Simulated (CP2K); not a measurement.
**C2H2N− (SMILES [CH2-]C#N): GFN2-xTB**

Aim: the energy change on altering one bond length of C2H2N− at GFN2-xTB, from 2 runs. 

Program for the calculation: CP2K 2026.2.

1 further run of the same task is left out (set aside as unsound or not needed).

## 1. Starting point

C2H2N− has 5 atoms, charge -1, and is taken as a singlet. As SMILES, `[CH2-]C#N`. The shape is that of a GFN2-xTB optimisation.

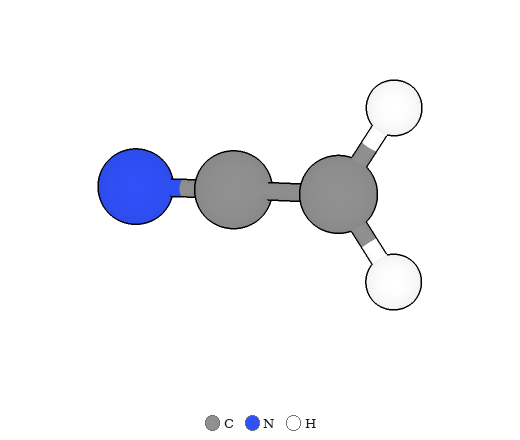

The structure, seen from a chosen angle (carbon grey, nitrogen blue, hydrogen white).

## 2. Energy and forces at GFN2-xTB

Contents of gas.inp:

```
&GLOBAL
  PROJECT gas
  RUN_TYPE ENERGY_FORCE
  PRINT_LEVEL MEDIUM
&END GLOBAL

&FORCE_EVAL
  METHOD QUICKSTEP
  &DFT
    CHARGE -1
    MULTIPLICITY 1
    ! Quickstep
    &QS
      METHOD XTB
      EPS_DEFAULT 1.0E-10
      &XTB
        GFN_TYPE TBLITE
        &TBLITE
          METHOD GFN2
        &END TBLITE
        CHECK_ATOMIC_CHARGES F
      &END XTB
    &END QS
    &POISSON
      PERIODIC NONE
      POISSON_SOLVER ANALYTIC
    &END POISSON
    ! SCF settings
    &SCF
      SCF_GUESS ATOMIC
      EPS_SCF 1.0E-07
      MAX_SCF 150
      ADDED_MOS 2
      &DIAGONALIZATION
        ALGORITHM STANDARD
      &END DIAGONALIZATION
      &MIXING
        METHOD DIRECT_P_MIXING
        ALPHA 0.4
      &END MIXING
      &SMEAR ON
        METHOD FERMI_DIRAC
        ELECTRONIC_TEMPERATURE [K] 300
      &END SMEAR
    &END SCF
    &PRINT
      &MOMENTS
        PERIODIC F
        REFERENCE COM
        MAX_MOMENT 1
      &END MOMENTS
      &MO ON
        ENERGIES T
        OCCUPATION_NUMBERS T
        NDIGITS 6
        &EACH
          QS_SCF 0
        &END EACH
        ADD_LAST NUMERIC
      &END MO
      &HIRSHFELD OFF
      &END HIRSHFELD
    &END PRINT
  &END DFT
  &SUBSYS
    &CELL
      ABC [angstrom] 12.2 12.4 12
      PERIODIC NONE
    &END CELL
    &COORD
      C      5.567945     6.624630     5.892655
      C      6.378665     5.738610     6.506925
      N      7.179485     5.024330     6.994515
      H      5.020515     6.303950     5.005485
      H      5.057365     7.375670     6.496195
    &END COORD
  &END SUBSYS
  &PRINT
    &FORCES ON
    &END FORCES
  &END PRINT
&END FORCE_EVAL
```

On the command line:

```console
$ OMP_NUM_THREADS=1 cp2k.psmp -i gas.inp > gas.out 2>&1
```

Output:

```text
CP2K| version string:                                       CP2K version 2026.2
[...]
 GLOBAL| Method name                                                        CP2K
[...]
 GLOBAL| Run type                                                   ENERGY_FORCE
[...]
                             - Atoms:                                          5
[...]
                             - Spherical basis functions:                     14
[...]
 Number of electrons:                                                         16
[...]
  *** SCF run converged in    16 steps ***
[...]
  Fermi energy:                                                 0.04356511229555
[...]
 TB_DIPOLE| Moment [Debye]          0.03694150       0.07174137      -0.04752952
 TB_DIPOLE| Derivative [a.u.]       0.00000000       0.00000000       0.00000000
[...]
 ENERGY| Total FORCE_EVAL ( QS ) energy [hartree]             -8.322053549631860
 FORCES| Atomic forces [hartree/bohr]
 FORCES|   Atom     x               y               z               |f|
 FORCES|      1 -3.59287678E-04 -1.06837050E-05 -1.62274142E-04   3.94378846E-04
 FORCES|      2 -1.51343703E-04 -2.00146966E-04  6.32819913E-05   2.58782408E-04
 FORCES|      3  1.81998856E-04  9.55438232E-05  3.89843131E-05   2.09217548E-04
 FORCES|      4  1.50242296E-04  1.14166097E-04  4.18852474E-05   1.93289987E-04
 FORCES|      5  1.78390229E-04  1.12075074E-06  1.81225900E-05   1.79311902E-04
 FORCES| Sum    -1.00668172E-16  1.35328760E-16 -2.08132936E-17
 FORCES| Total atomic force                                       1.69944542E-16
[...]
```

Wall time 0.42 s (1 thread of Arm Neoverse N1, shared host); peak memory 0.14 GiB.

## 3. The distorted shape

Contents of calc.inp:

```
&global
  project_name calc
  run_type ENERGY_FORCE
  print_level MEDIUM
&end global

&force_eval
  method Quickstep
  &dft
    charge -1
    multiplicity 1
    &qs
      method XTB
      eps_default 1.0E-10
      &xtb
        gfn_type TBLITE
        &tblite
          method GFN2
        &end tblite
        check_atomic_charges F
      &end xtb
    &end qs
    &poisson
      periodic NONE
      poisson_solver ANALYTIC
    &end poisson
    # SCF settings
    &scf
      scf_guess ATOMIC
      eps_scf 1.0E-07
      max_scf 150
      added_mos 2
      &diagonalization
        algorithm STANDARD
      &end diagonalization
      &mixing
        method DIRECT_P_MIXING
        alpha 0.4
      &end mixing
      &smear ON
        method FERMI_DIRAC
        electronic_temperature [K] 300
      &end smear
    &end scf
    &print
      &moments
        periodic F
        reference COM
        max_moment 1
      &end moments
      &mo ON
        energies T
        occupation_numbers T
        ndigits 6
        &each
          qs_scf 0
        &end each
        add_last NUMERIC
      &end mo
      &hirshfeld OFF
      &end hirshfeld
    &end print
  &end dft
  &subsys
    # box in angstrom
    &cell
      abc [angstrom] 12.3 12.6 12
      periodic NONE
    &end cell
    &coord
      C      5.688880     6.593186     5.892655
      C      6.499600     5.707166     6.506925
      N      7.300420     4.992886     6.994515
      H      5.141450     6.272506     5.005485
      H      4.999580     7.607114     6.707453
    &end coord
  &end subsys
  # extra output
  &print
    &forces ON
    &end forces
  &end print
&end force_eval
```

On the command line:

```console
$ OMP_NUM_THREADS=1 cp2k.psmp calc.inp > calc.out
```

Output:

```text
CP2K| version string:                                       CP2K version 2026.2
[...]
 GLOBAL| Method name                                                        CP2K
[...]
 GLOBAL| Run type                                                   ENERGY_FORCE
[...]
                             - Atoms:                                          5
[...]
                             - Spherical basis functions:                     14
[...]
 Number of electrons:                                                         16
[...]
  *** SCF run converged in    16 steps ***
[...]
  Fermi energy:                                                -0.00959673140119
[...]
 TB_DIPOLE| Moment [Debye]          0.84683110      -1.10934655      -0.58619674
 TB_DIPOLE| Derivative [a.u.]       0.00000000       0.00000000       0.00000000
[...]
 ENERGY| Total FORCE_EVAL ( QS ) energy [hartree]             -8.285809909242285
 FORCES| Atomic forces [hartree/bohr]
 FORCES|   Atom     x               y               z               |f|
 FORCES|      1 -1.49891471E-02  3.32337086E-02  2.48669909E-02   4.41307280E-02
 FORCES|      2 -9.36977933E-03  8.04902716E-03  5.70174986E-03   1.36047622E-02
 FORCES|      3  2.44454921E-04  9.66715742E-04 -2.24501159E-03   2.45649640E-03
 FORCES|      4 -4.35346931E-03  6.80318825E-03  7.35550926E-03   1.09242657E-02
 FORCES|      5  2.84679408E-02 -4.90526397E-02 -3.56792385E-02   6.70044266E-02
 FORCES| Sum    -1.17961196E-16 -6.24500451E-17 -2.08166817E-17
 FORCES| Total atomic force                                       1.35085848E-16
[...]
```

Run time: 0.4 s. Hardware: 1 thread of Arm Neoverse N1, shared host; peak memory 0.14 GiB.

## 4. Outcome

Level: GFN2-xTB.

| quantity | value |
| --- | --- |
| first shape: total energy | -8.32205 Eh |
| first shape: HOMO energy | -1.63 eV |
| first shape: LUMO energy | 2.08 eV |
| first shape: HOMO–LUMO gap | 3.72 eV |
| first shape: largest force on an atom | 0.020 eV/Å |
| distorted shape: total energy | -8.28581 Eh |
| distorted shape: HOMO energy | -2.18 eV |
| distorted shape: LUMO energy | 0.63 eV |
| distorted shape: HOMO–LUMO gap | 2.81 eV |
| distorted shape: largest force on an atom | 3.446 eV/Å |
| energy change with the C1–H5 bond stretched from 1.090 to 1.472 Å | 0.986 eV |

What this shows: With the C1–H5 bond stretched from 1.090 to 1.472 Å the energy rises by 0.99 eV (95.2 kJ/mol).
